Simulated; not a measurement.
## Single-point calculation of CdH2

The run: single-point calculation of CdH2 (6 atoms in the cell). Method and program: DFT, r2SCAN+rVV10, plane waves, PAW, no spin polarisation.

The structure was built on a prototype by a generator. The geometry comes from this level: r2scan-rvv10.

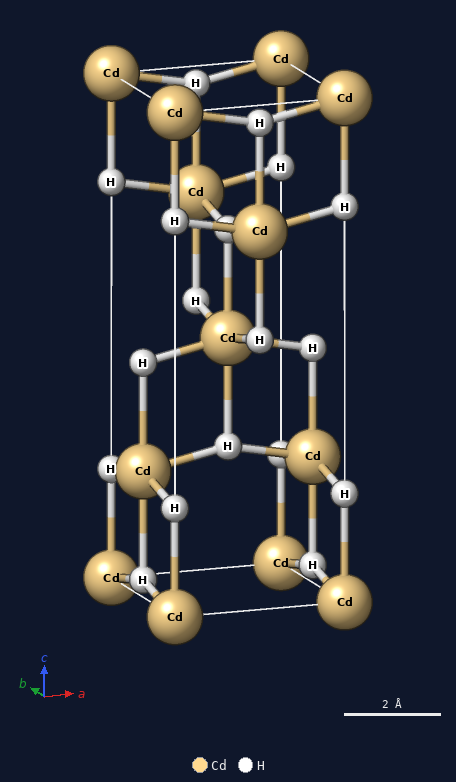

Figure 1. The input geometry (ball-and-stick view of the cell 2 times as large as that of the calculation, set on its symmetry axes, seen slightly off an axis).

## Input file
```yaml
crystal:
  lattice:
    - [-1.8899622326, 1.8899622326, 5.4099908939]
    - [1.8899622326, -1.8899622326, 5.4099908939]
    - [1.8899622326, 1.8899622326, -5.4099908939]
  atoms:
    - { symbol: Cd, position: [0.75, 0.25, 0.5] }
    - { symbol: Cd, position: [0.0, 0.0, 0.0] }
    - { symbol: H, position: [0.53465955, 0.03465955, 0.5] }
    - { symbol: H, position: [0.78465955, 0.78465955, 0.0] }
    - { symbol: H, position: [0.21534045, 0.21534045, 0.0] }
    - { symbol: H, position: [0.96534045, 0.46534045, 0.5] }
kpoints:
  mp_grid: { grid: [10, 10, 10] }
  band_path:
    path:
      - [0.0, 0.0, 0.0]
      - [0.0, 0.0, 0.5]
      - [0.25, 0.25, 0.25]
      - [0.0, 0.5, 0.0]
      - [0.5, 0.5, -0.5]
      - [0.2805107717, 0.7194892283, -0.2805107717]
      - [-0.2805107717, 0.2805107717, 0.2805107717]
      - [-0.0610215433, 0.0610215433, 0.5]
      - [0.5, 0.5, -0.0610215433]
    npoints: 1
hamiltonian:
  xc: r2scan
  dispersion: rvv10
scf:
  occupations: { method: fermi_dirac, width: 0.03 }
  n_extra_bands: 5
output:
  forces: true
  stress: true
  eigenvalues: true
  write_density: true
  write_potential: true
  elf: true
  volumetric_format: npy
```

Machine: 2 threads of Intel Xeon @ 2.50GHz (Skylake/Cascade Lake), 189 GiB of memory available, shared host.

Launched with:
```bash
dft run input.yaml --threads 2 --pin off --max-ram 2211MiB --backend cpu --events-out ev --progress --plain --runs-dir out
```

## What the program printed
```
scf.n_extra_bands = 5 over 22 filled bands (N_el = 44.0): the run solves 27 bands
Engine: dft, x86_64-unknown-linux-gnu
Pseudopotentials: kind: paw
Pseudopotential: Cd, paw, valence charge 20, recommended cutoff 500 eV (meta_gga), Cd.paw
Pseudopotential: H, paw, valence charge 1, recommended cutoff 500 eV (meta_gga), H.paw
Functional definition: r2SCAN+rVV10
  parameter k0 = 0.174
  parameter k1 = 0.065
  parameter a1 = 4.9479
  exchange = r2scan_x(k0 = k0, k1 = k1, a1 = a1)
  correlation = r2scan_c + rvv10(11.95, 0.0093)
Crystal: 6 atoms, lattice volume = 77.297 Å³
Basis set: ecut = 500 eV, 1943 PW (Γ), exchange–correlation on 200×200×200 points (64 copies of the dense FFT grid, shifted against one another)
Bands: 27, of which v1, the nominal top of the filled ones, is band 22 counted from 1 (21 counted from 0)
Symmetry: 16 space group operations
Space group: I41/amd (ITA 141), of the structure as read, at distance tolerance 4.3e-5 Å
k-points: 102 of 1000
Non-local potential: Cd, projectors of the file, l = 0: 3, l = 1: 2, l = 2: 2, l = 3: 1
Non-local potential: H, projectors of the file, l = 0: 2, l = 1: 1
PAW form: soft (Blöchl's): semilocal exchange-correlation on the pseudo side does not see the compensation charge
rVV10 density: all electrons in the spheres
PAW frozen core: Cd, regenerated for the run's functional (the file was generated under x = pbe(κ = 0.804, μ = 0.2195149727645171), c = pbe(β = 0.06672455060314922))
PAW one-centre angular grid: Cd, 590 points (default); XC on 160 Gauss nodes
PAW one-centre angular grid: H, 302 points (default); XC on 160 Gauss nodes
Initial density: superposition of atomic densities (neutral atoms: chi_scale 0, normalization atom), corrected by the library's trained network
Initial wavefunctions: pseudopotential atomic-orbital guess
Functional: x = r2scan, c = r2scan + rvv10(b = 11.95, C = 0.0093); τ floored in thin density (d = 2e-4 eV/Å³)
SCF iter   1: F=—  HF=-16594.431825 eV  |F-HF|=—  |Δ(HF+E_count)|=         —  Δρ=5.96e-3  dr2=1.41e-2  dr2_τ=2.89e-2  ethr=1.77e-3  ⟨swp⟩=6.1  Hψ=11385  notcnv=0
preconditioner: auto → LDOS  [metal: Δε(μ)=0.024 eV  Ē_g=12.442 eV  σ=0.030 eV  W_gap=0.20  n_scr=24 (ndim 8)  ℏωp=22.3 eV  f_vac=0.157  D(μ)=0.85/eV (n_scr^D=2)  β→1.0]
SCF iter   2: F=—  HF=-16594.438396 eV  |F-HF|=—  |Δ(HF+E_count)|=   6.57e-3  Δρ=1.64e-3  dr2=1.86e-3  dr2_τ=3.33e-5  ethr=3.22e-5  ⟨swp⟩=2.4  Hψ=5596  notcnv=0  defer=83
SCF iter   3: F=—  HF=-16594.438465 eV  |F-HF|=—  |Δ(HF+E_count)|=   6.87e-5  Δρ=3.17e-4  dr2=7.31e-5  dr2_τ=6.28e-6  ethr=4.23e-6  ⟨swp⟩=2.0  Hψ=4387  notcnv=0  defer=83
SCF iter   4: F=—  HF=-16594.438496 eV  |F-HF|=—  |Δ(HF+E_count)|=   3.11e-5  Δρ=1.27e-4  dr2=7.98e-6  dr2_τ=3.08e-7  ethr=1.66e-7  ⟨swp⟩=2.0  Hψ=4096  notcnv=0  defer=83
iter 5 did not close the SCF: its close was put off for the readings that it lacked (scf_convergence_deferred on its scf_iter line)
SCF iter   5: F=-16594.438493 eV  HF=-16594.438493 eV  |F-HF|=2.05e-7  |Δ(HF+E_count)|=   2.96e-6  Δρ=1.81e-5  dr2=9.89e-8  dr2_τ=1.87e-8  ethr=1.81e-8  ⟨swp⟩=2.0  Hψ=4669  notcnv=0  defer=83
SCF iter   6: F=-16594.438494 eV  HF=-16594.438494 eV  |F-HF|=5.93e-9  |Δ(HF+E_count)|=   2.41e-7  Δρ=2.70e-6  dr2=2.53e-9  dr2_τ=4.46e-10  ethr=2.25e-10  ⟨swp⟩=9.5  Hψ=16500  notcnv=0
SCF 1 converged in 6 iterations: F = -16594.438494 eV  dr2 = 2.53e-9
  greatest PAW one-centre occupation: 1.001 electrons in one spin orbital (limit 2), on the Cd atom at site 1 (counted from 0), in its partial waves of l = 1
```

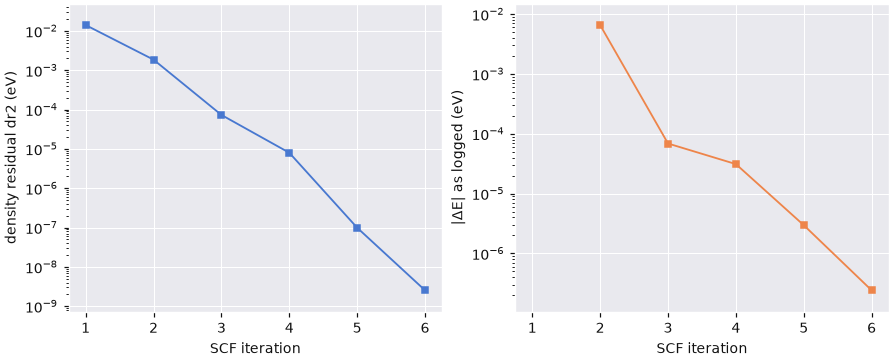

Figure 2. Convergence of the self-consistent field: density residual dr2 and size of the energy change against the SCF iteration. The residual falls at every step.

```
NSCF: frozen V_eff on 9 k-points
SCF converged after 6 iterations
Free energy (F): -16594.438494 eV
Harris-Foulkes:  -16594.438494 eV  (|F-HF|=5.93e-9)
Internal energy: -16594.436471 eV  (E = F + TS)
E sigma→0 (E₀):  -16594.437482 eV
Entropy (-TS):   -0.002022 eV (-0.337 meV/atom)
Fermi energy:    7.469730 eV
--- Per-component energies (eV) ---
  E_band       = -1117.050934
  E_kinetic    = 1062.769859
  E_local      = -7765.151412  (includes V_loc(G=0)·N_el)
  E_nonlocal   = 74.441256
  E_hartree    = 3568.641728
  E_xc         = -368.290183
  E_vxc        = -540.123956  (∫ρ·V_xc dr)
  E_paw        = -8213.171429  (= ΣΔE_a)
  E_vpaw       = -1123.149936  (= ΣTr[D̂ρ^β])
  E_aug_tail   = -0.000989  (compensation charges beyond the density's cutoff)
  E_vtau       = 36.881112  (kinetic-family band-sum trace: ∫τ·v_τ [+ j·A + Jᵃ·Aᵃ] dr)
  E_ewald      = -4952.545759
  E_core_change = -1.129541  (= ΣΔE_core)
  E_smearing   = -0.002022  (= −TS)
  E_closure    = -0.000000  (closes the sum)
  Σ components = -16594.438494   (vs F -16594.438494, Δ=0.00e0)
--- Forces (eV/Å), atoms counted from 1 ---
  atom   1  Cd     0.00000000     0.00000000     0.00000000
  atom   2  Cd     0.00000000     0.00000000     0.00000000
  atom   3  H      0.00000000     0.00000000    -0.00277477
  atom   4  H     -0.00000000    -0.00000000    -0.00277477
  atom   5  H      0.00000000     0.00000000     0.00277477
  atom   6  H     -0.00000000     0.00000000     0.00277477
  max |Σ_I F_I| component: 3.58e-18 eV/Å
--- Stress (GPa, compression-positive) ---
       -0.014309      -0.000000       0.000000
       -0.000000      -0.014309       0.000000
        0.000000       0.000000       0.065818
  P = ⅓ Tr σ = 0.0124 GPa (0.124 kbar)
--- Band table (eV; the first three rows and the last of 102) ---
  k-point 0: bands = ["-98.5213", "-98.5205", "-58.7216", "-58.7095", "-58.6536", "-58.6536", "-58.6516", "-58.6516", "-2.9612", "-2.8716", "-2.8191", "-2.2378", "-2.0017", "-2.0017", "-1.8452", "-1.7944", "-1.7610", "-1.7610", "-1.6862", "3.2447", "4.5322", "7.7463", "10.7112", "12.9123", "12.9123", "13.0628", "13.0628"]
  k-point 1: bands = ["-98.5212", "-98.5205", "-58.7213", "-58.7098", "-58.6537", "-58.6537", "-58.6518", "-58.6518", "-2.8892", "-2.8014", "-2.7691", "-2.1160", "-2.0049", "-1.9952", "-1.9495", "-1.8056", "-1.7846", "-1.7147", "-1.5672", "3.3382", "4.5059", "7.0235", "9.9451", "11.2365", "12.1019", "13.7627", "14.3206"]
  k-point 2: bands = ["-98.5212", "-98.5205", "-58.7205", "-58.7106", "-58.6540", "-58.6539", "-58.6524", "-58.6523", "-2.6855", "-2.6523", "-2.5997", "-2.0992", "-2.0137", "-1.9716", "-1.8764", "-1.8367", "-1.8297", "-1.7707", "-1.0551", "3.6164", "4.2482", "5.6342", "9.3924", "9.4807", "10.8187", "15.3587", "15.3907"]
  k-point 101: bands = ["-98.5209", "-98.5209", "-58.7156", "-58.7156", "-58.6542", "-58.6542", "-58.6509", "-58.6509", "-3.0650", "-3.0650", "-2.4209", "-2.4209", "-2.1312", "-2.1312", "-1.7405", "-1.7405", "-1.6123", "-1.6123", "-0.2846", "-0.2846", "7.6955", "7.6955", "11.3535", "11.3535", "12.8803", "12.8803", "15.2376"]
```

## File bands.tsv
```
# k_distance	band_0	band_1	band_2	band_3	band_4	band_5	band_6	band_7	band_8	band_9	band_10	band_11	band_12	band_13	band_14	band_15	band_16	band_17	band_18	band_19	band_20	band_21	band_22	band_23	band_24	band_25	band_26
# fermi_ev = 7.469730
# lock_threshold_ev = 1e-6
# [0, 0, 0] at k_distance = 0.000000
# [0, 0, 0.5] at k_distance = 1.175389
# [0.25, 0.25, 0.25] at k_distance = 1.465740
# [0, 0.5, 0] at k_distance = 2.296866
# [0.5, 0.5, -0.5] at k_distance = 3.177249
# [0.2805107717, 0.7194892283, -0.2805107717] at k_distance = 3.906941
# [-0.2805107717, 0.2805107717, 0.2805107717] at k_distance = 4.522059
# [-0.0610215433, 0.0610215433, 0.5] at k_distance = 5.251752
# [0.5, 0.5, -0.0610215433] at k_distance = 5.866869
# levels_relative_to = fermi_ev
# free_energy_ev = -16594.438494
# largest_residual_norms_ev = 3.647e-4 4.127e-4 2.896e-4 3.520e-4 3.020e-4 3.442e-4 3.161e-4 3.270e-4 1.385e-4 9.499e-4 1.775e-4 2.556e-4 1.623e-4 1.072e-3 2.843e-4 8.027e-4 1.408e-4 8.904e-4 4.277e-4 5.423e-4 8.549e-4 1.021e-3 6.187e-4 8.480e-4 6.620e-4 1.962e-3 9.239e-4
0.000000	-105.990983	-105.990219	-66.191351	-66.179202	-66.123289	-66.123289	-66.121296	-66.121296	-10.430944	-10.341294	-10.288874	-9.707576	-9.471386	-9.471386	-9.314943	-9.264103	-9.230691	-9.230691	-9.155932	-4.225001	-2.937494	0.276545	3.241467	5.442594	5.442594	5.593030	5.593030
1.175389	-105.990532	-105.990532	-66.185274	-66.185274	-66.124099	-66.124099	-66.123903	-66.123903	-9.865637	-9.865637	-9.565415	-9.565415	-9.443025	-9.443025	-9.264038	-9.264038	-9.149028	-9.149028	-4.750832	-4.750832	-4.654804	-4.654804	0.303804	0.303804	4.285871	4.285871	5.539254
1.465740	-105.990521	-105.990521	-66.185273	-66.185273	-66.124097	-66.124097	-66.123902	-66.123902	-9.855444	-9.855444	-9.617480	-9.617480	-9.382986	-9.382986	-9.258478	-9.258478	-9.172827	-9.172827	-4.747120	-4.747120	-4.659505	-4.659505	0.332262	0.332262	3.870572	3.870572	6.788889
2.296866	-105.990767	-105.990387	-66.188304	-66.182250	-66.124398	-66.123774	-66.123517	-66.120903	-10.358519	-10.194374	-9.752341	-9.689153	-9.537638	-9.350685	-9.257814	-9.252106	-9.234895	-9.129277	-6.529111	-5.766825	-4.572625	-2.784365	3.217865	3.271491	5.170201	6.094934	7.478750
3.177249	-105.990622	-105.990622	-66.185282	-66.185282	-66.123913	-66.123913	-66.120674	-66.120674	-10.534719	-10.534719	-9.890674	-9.890674	-9.600950	-9.600950	-9.210278	-9.210278	-9.082043	-9.082043	-7.754293	-7.754293	0.225743	0.225743	3.883806	3.883806	5.410536	5.410536	7.767898
3.906941	-105.990732	-105.990419	-66.187731	-66.182827	-66.124593	-66.123577	-66.123449	-66.120845	-10.374470	-10.204556	-9.835418	-9.551984	-9.528342	-9.368255	-9.307921	-9.290936	-9.199780	-9.111633	-6.387729	-5.928961	-5.090861	-2.037335	2.935363	4.024905	5.086806	5.770045	7.406687
4.522059	-105.990732	-105.990419	-66.187731	-66.182827	-66.124593	-66.123577	-66.123449	-66.120845	-10.374470	-10.204556	-9.835418	-9.551984	-9.528342	-9.368255	-9.307921	-9.290936	-9.199780	-9.111633	-6.387729	-5.928961	-5.090861	-2.037335	2.935363	4.024905	5.086806	5.770045	7.406687
5.251752	-105.990541	-105.990541	-66.185275	-66.185275	-66.124265	-66.124265	-66.123613	-66.123613	-9.880607	-9.880607	-9.566480	-9.566480	-9.445560	-9.445560	-9.282626	-9.282626	-9.158353	-9.158353	-5.139636	-5.139636	-4.322174	-4.322174	0.573272	0.573272	4.354836	4.354836	5.590814
5.866869	-105.990541	-105.990541	-66.185275	-66.185275	-66.124265	-66.124265	-66.123613	-66.123613	-9.880607	-9.880607	-9.566480	-9.566480	-9.445560	-9.445560	-9.282626	-9.282626	-9.158353	-9.158353	-5.139636	-5.139636	-4.322174	-4.322174	0.573272	0.573272	4.354836	4.354836	5.590814
```

## File rho_z.tsv
```
# z_ang	rho[e/angstrom^3]
# format = dft-planar-average/11
# lattice	-1.889962233	1.889962233	5.409990894
# lattice	1.889962233	-1.889962233	5.409990894
# lattice	1.889962233	1.889962233	-5.409990894
# sites	6
# site	48	0.000000000	1.889962233	2.704995447
# site	48	0.000000000	0.000000000	0.000000000
# site	1	0.000000000	1.889962233	0.375015700
# site	1	0.000000000	0.000000000	8.490002041
# site	1	0.000000000	0.000000000	2.329979747
# site	1	0.000000000	1.889962233	5.034975194
0.000000	8.296049e-1
0.120685	8.207450e-1
0.241369	7.949539e-1
0.362054	7.544441e-1
0.482738	7.024648e-1
0.603423	6.428464e-1
0.724107	5.796187e-1
0.844792	5.167475e-1
0.965477	4.579560e-1
1.086161	4.065816e-1
1.206846	3.654487e-1
1.327530	3.367635e-1
1.448215	3.220372e-1
1.568899	3.220372e-1
1.689584	3.367635e-1
1.810269	3.654487e-1
1.930953	4.065816e-1
2.051638	4.579560e-1
2.172322	5.167475e-1
2.293007	5.796187e-1
2.413691	6.428464e-1
2.534376	7.024648e-1
2.655061	7.544441e-1
2.775745	7.949539e-1
2.896430	8.207450e-1
3.017114	8.296049e-1
3.137799	8.207450e-1
3.258483	7.949539e-1
3.379168	7.544441e-1
3.499853	7.024648e-1
3.620537	6.428464e-1
3.741222	5.796187e-1
3.861906	5.167475e-1
3.982591	4.579560e-1
4.103276	4.065816e-1
4.223960	3.654487e-1
4.344645	3.367635e-1
4.465329	3.220372e-1
4.586014	3.220372e-1
4.706698	3.367635e-1
4.827383	3.654487e-1
4.948068	4.065816e-1
5.068752	4.579560e-1
5.189437	5.167475e-1
5.310121	5.796187e-1
5.430806	6.428464e-1
5.551490	7.024648e-1
5.672175	7.544441e-1
5.792860	7.949539e-1
5.913544	8.207450e-1
```

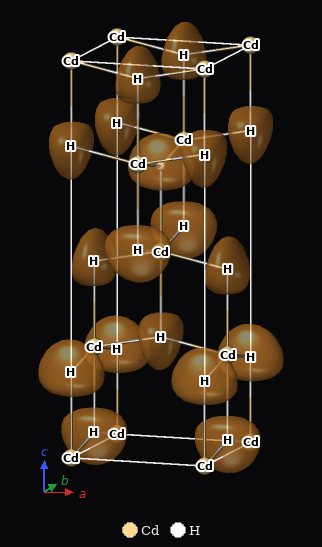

Figure 3. Isosurface of the ELF at 0.8 (orange), seen slightly off an axis. Only the valence region is drawn (cores and ρ < 0.01 e/Å³ removed). Sticks mark near contacts. The outline is the cell set on symmetry axes. The ELF exceeds this value in eight regions around hydrogen nuclei, counted in one cell of 12 atoms.  Values along the shortest contacts: Cd–H (1.93 Å): the ELF climbs to about 1 towards the hydrogen, as it does in any bond to H. Core electrons are frozen (PAW), so the fields are smoothed inside the atomic spheres.

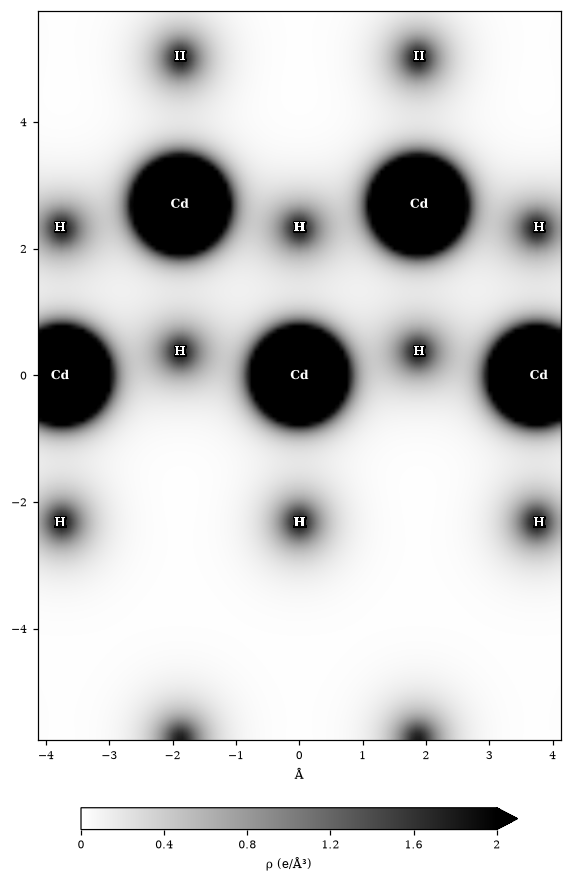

Figure 4. Valence pseudo-density on the (010) plane of the conventional cell. Atoms in the plane: Cd and H. Cd–H (1.93 Å): ρ is about 0.75 e/Å³ halfway, with its minimum of 0.43 e/Å³ about 1.2 Å from Cd. Away from the nuclei the density in this plane falls to 0.01 e/Å³ at its lowest.

## Key numbers

| quantity | value |
| --- | --- |
| outcome | converged |
| space group (tolerance 0.01 Å) | I4₁/amd (141) |
| electrons treated | 44 |
| free energy | −16594.4385 eV |
| Fermi energy | 7.470 eV |
| band gap | none (metallic) |
| pressure | 0.01 GPa |
| largest force (length of the vector) | 0.003 eV/Å |
| wall time | 59 s (CPU time 95 s) |
| peak memory | 1.1 GiB |
